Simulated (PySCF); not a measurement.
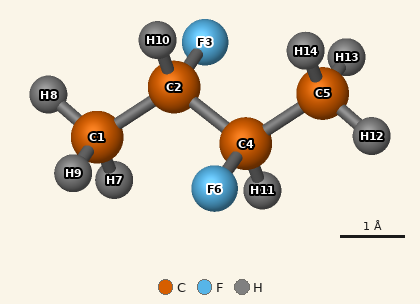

Figure 1. The input geometry of the first run (ball-and-stick view, seen at a tilt; atoms are numbered from 1 in the order of the input). Bond lengths as drawn: C–C 1.52 to 1.54 Å, C–F 1.38 Å and C–H 1.09 to 1.10 Å.

# What a change does: excited-state calculation on C₄H₈F₂

System: C₄H₈F₂.
Method of the first run: TDA PBE0/pcseg-1, vertical, gas phase, core orbitals frozen in the response (PySCF 2.14.0).

The geometry comes from this level: GFN2-xTB. Text and figures count atoms from 1; the logs count them from 0 in places.

### Input, the first run
```
{"job": {"kind": "uv", "xc": "PBE0", "basis": "pcseg-1", "nstates": 12, "ntriplets": 5, "tda": true}, "charge": 0, "multiplicity": 1}
C     -1.933373     0.240040     0.258011
C     -0.468749     0.586673     0.464612
F     -0.126500     1.634586    -0.369664
C      0.469032    -0.586739     0.142936
C      1.933375    -0.240858     0.351596
F      0.124030    -1.635041     0.975464
H     -2.105357    -0.035181    -0.780036
H     -2.554986     1.097892     0.500250
H     -2.202858    -0.593200     0.900225
H     -0.284319     0.937748     1.488259
H      0.286094    -0.936673    -0.881274
H      2.556391    -1.096573     0.105402
H      2.201747     0.594355    -0.288181
H      2.104795     0.032500     1.390258
```

The first line tells a small driver script what to run in PySCF; the rest is the geometry in Å.

Launched with:
```bash
OMP_NUM_THREADS=1 python <driver script> task.json out
```

Hardware: 1 CPU thread, shared host.

### Output (the first run)
```
coarse grid: 11480 points
cycle   1  E = -356.3609231827  dE =  4.844e-01  |g| = 5.776e-01  |ddm| = 3.339e+00
cycle   2  E = -356.3217986927  dE =  3.912e-02  |g| = 7.706e-01  |ddm| = 9.470e-01
cycle   3  E = -356.4224771323  dE = -1.007e-01  |g| = 6.983e-02  |ddm| = 5.596e-01
cycle   4  E = -356.4233704472  dE = -8.933e-04  |g| = 2.499e-02  |ddm| = 6.683e-02
cycle   5  E = -356.4235180774  dE = -1.476e-04  |g| = 2.930e-03  |ddm| = 2.202e-02
cycle   6  E = -356.4235197732  dE = -1.696e-06  |g| = 9.448e-04  |ddm| = 2.912e-03
final grid: 111016 points
cycle   7  E = -356.4732870913  dE = -3.429e-05  |g| = 8.177e-03  |ddm| = 2.270e-02
cycle   8  E = -356.4732784267  dE =  8.665e-06  |g| = 1.081e-02  |ddm| = 1.443e-02
cycle   9  E = -356.4733024439  dE = -2.402e-05  |g| = 1.077e-03  |ddm| = 7.932e-03
cycle  10  E = -356.4733026570  dE = -2.131e-07  |g| = 1.622e-04  |ddm| = 9.203e-04
cycle  11  E = -356.4733026618  dE = -4.817e-09  |g| = 2.511e-05  |ddm| = 1.170e-04
cycle  12  E = -356.4733026619  dE = -1.160e-10  |g| = 1.224e-05  |ddm| = 3.147e-05
converged SCF energy = -356.4733026619

Static polarisability (au): isotropic 45.527, principal 41.577 42.880 52.124

Singlet excitations
state   eV       nm        f      main configurations
  1   9.3555    132.5   0.03039   H->L+1 0.78, H->L+3 0.20
  2   9.5218    130.2   0.00000   H->L 0.98
  3   9.7475    127.2   0.05058   H-1->L+1 0.68, H-1->L+3 0.23
  4   9.9216    125.0   0.00001   H-1->L 0.95
  5   9.9431    124.7   0.08125   H->L+2 0.53, H->L+3 0.29, H->L+1 0.09
  6  10.0622    123.2   0.01876   H->L+3 0.42, H->L+2 0.42, H->L+1 0.11
  7  10.2970    120.4   0.09411   H-1->L+2 0.66, H-2->L 0.17, H-1->L+3 0.09
  8  10.3344    120.0   0.00000   H-2->L+1 0.71, H-2->L+3 0.22
  9  10.4072    119.1   0.19074   H-1->L+3 0.58, H-1->L+1 0.24, H-1->L+2 0.10
 10  10.6398    116.5   0.03600   H-2->L 0.74, H-1->L+2 0.22
 11  10.9189    113.6   0.00000   H-2->L+3 0.62, H-2->L+1 0.24
 12  10.9863    112.9   0.00000   H->L+4 0.80, H-2->L+2 0.09

Triplet excitations (Tamm-Dancoff, eV): 8.7439 9.1572 9.2382 9.4599 9.4894
```

The input of the second run differs as follows (lines with − go, lines with + come):
```diff
-"xc": "PBE0"
-"basis": "pcseg-1"
-"nstates": 12
-"ntriplets": 5
+"xc": "PBE"
+"basis": "IGLO-II"
+"nstates": 6
+"ntriplets": 0
+"scf": {"aux": "def2-qzvpp-jkfit"}
```

Predict how the results change.

The total energies belong to different models, so their difference says nothing on which is more stable or more accurate. The HOMO goes from −9.03 to −7.32 eV. The LUMO goes from 1.80 to 0.84 eV. The lowest excitation goes from 9.36 to 8.33 eV. The strongest computed line goes from 10.41 to 8.72 eV (the strongest in each run, whichever transition that is). The functional changes from PBE0 to PBE. The SCF takes 10 iterations against 12. The basis functions go from 124 to 180.

### Output (the second run)
```
final grid: 111016 points
cycle   1  E = -356.5189557554  dE =  3.892e-01  |g| = 7.603e-01  |ddm| = 2.630e+00
cycle   2  E = -356.3420216942  dE =  1.769e-01  |g| = 1.305e+00  |ddm| = 1.551e+00
cycle   3  E = -356.6195957536  dE = -2.776e-01  |g| = 1.609e-01  |ddm| = 1.055e+00
cycle   4  E = -356.6241357998  dE = -4.540e-03  |g| = 5.938e-02  |ddm| = 1.270e-01
cycle   5  E = -356.6248594151  dE = -7.236e-04  |g| = 5.965e-03  |ddm| = 3.632e-02
cycle   6  E = -356.6248653359  dE = -5.921e-06  |g| = 2.286e-03  |ddm| = 5.170e-03
cycle   7  E = -356.6248664361  dE = -1.100e-06  |g| = 3.654e-04  |ddm| = 2.035e-03
cycle   8  E = -356.6248664654  dE = -2.931e-08  |g| = 8.333e-05  |ddm| = 3.905e-04
cycle   9  E = -356.6248664672  dE = -1.764e-09  |g| = 1.214e-05  |ddm| = 1.019e-04
cycle  10  E = -356.6248664672  dE = -2.103e-11  |g| = 8.389e-06  |ddm| = 1.533e-05
converged SCF energy = -356.6248664672

Static polarisability (au): isotropic 49.901, principal 46.091 46.865 56.746

Singlet excitations
state   eV       nm        f      main configurations
  1   8.3319    148.8   0.01937   H->L 0.94
  2   8.3621    148.3   0.00000   H->L+1 0.99
  3   8.6471    143.4   0.03381   H-1->L 0.52, H->L+2 0.41
  4   8.7160    142.2   0.04150   H-1->L 0.43, H->L+2 0.37, H->L+3 0.18
  5   8.7490    141.7   0.00000   H-1->L+1 0.97
  6   8.8521    140.1   0.03838   H->L+3 0.73, H->L+2 0.19
```

### The two runs side by side

```tsv
quantity	the first run	the second run
outcome	converged	converged
total energy (hartree)	−356.473303	−356.624866
HOMO (eV)	−9.03	−7.32
LUMO (eV)	1.80	0.84
dipole moment (D)	0.00	0.00
lowest excitation (eV)	9.36	8.33
SCF iterations	12	10
strongest computed line (eV)	10.41	8.72
basis functions	124	180
wall time (shared host)	12 s	18 s
```

Hardware used for the timed runs behind this: one thread of Intel Xeon Platinum 8488C. The machines were shared with other jobs.
